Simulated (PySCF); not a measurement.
Spin–spin coupling calculation of CH₇BO₂SSi

CH₇BO₂SSi, computed with PBE0/6-31++G** indirect spin-spin coupling, non-relativistic, gas phase (PySCF 2.14.0).

The run did not end well. The geometry comes from this level: GFN2-xTB.

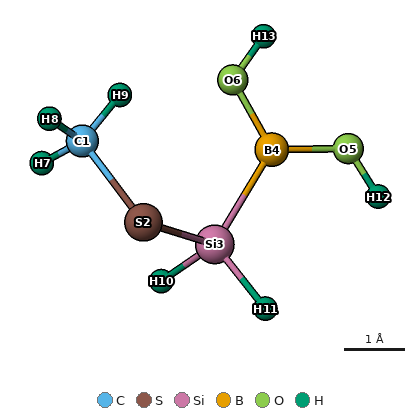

Fig. 1: The structure (ball-and-stick view, seen at a tilt; atoms are numbered from 1 in the order of the input). Bond lengths as drawn: B–O 1.35 to 1.36 Å, B–Si 1.98 Å, C–H 1.08 to 1.09 Å, C–S 1.82 Å, H–O 0.95 to 0.96 Å, H–Si 1.47 Å and S–Si 2.16 Å.

Input
```
{"job": {"kind": "j", "xc": "PBE0", "basis": "6-31++G**", "scf": {"max_cycle": 8}}, "charge": 0, "multiplicity": 1}
C      2.245877    -0.318525    -0.188557
S      1.521706     0.959997     0.889598
Si    -0.369907     1.264082    -0.097585
B     -1.417894    -0.398074    -0.312539
O     -2.758233    -0.509800    -0.103075
O     -0.787437    -1.519118    -0.723463
H      2.484555     0.119252    -1.153000
H      3.152583    -0.664265     0.295932
H      1.544300    -1.137331    -0.305757
H     -0.056409     1.968251    -1.351035
H     -0.969764     2.269802     0.786026
H     -3.240661     0.256138     0.199419
H     -1.353104    -2.289923    -0.814939
```

The first line tells a small driver script what to run in PySCF; the rest is the geometry in Å.

Machine: 1 CPU thread, shared host.

Run as:
```bash
OMP_NUM_THREADS=1 python <driver script> task.json out
```

What the program printed
```
final grid: 106112 points
cycle   1  E = -904.7643981296  dE =  6.086e-01  |g| = 8.084e-01  |ddm| = 3.552e+00
cycle   2  E = -904.6228548660  dE =  1.415e-01  |g| = 1.181e+00  |ddm| = 1.968e+00
cycle   3  E = -904.8934114921  dE = -2.706e-01  |g| = 6.664e-02  |ddm| = 1.172e+00
cycle   4  E = -904.8943938964  dE = -9.824e-04  |g| = 2.173e-02  |ddm| = 1.281e-01
cycle   5  E = -904.8945294634  dE = -1.356e-04  |g| = 6.036e-03  |ddm| = 4.737e-02
cycle   6  E = -904.8945397852  dE = -1.032e-05  |g| = 1.987e-03  |ddm| = 1.583e-02
cycle   7  E = -904.8945406026  dE = -8.174e-07  |g| = 6.275e-04  |ddm| = 2.858e-03
cycle   8  E = -904.8945406755  dE = -7.290e-08  |g| = 1.852e-04  |ddm| = 8.234e-04
SCF not converged, last energy = -904.8945406755
```

Outcome

| quantity | value |
| --- | --- |
| outcome | not converged |
| total energy | −904.894541 hartree |
| HOMO | −6.44 eV |
| LUMO | −0.70 eV |
| dipole moment | 2.82 D |
| wall time | 5.1 s |
| peak memory | 0.63 GiB |

Diagnosis

Some settings of this run were drawn to be unusual or wrong. The run did not converge. At least one of its steps failed, so the values that rest on that step are not results.

Hardware used: one thread of Arm Neoverse V2. The machine was shared with other jobs.
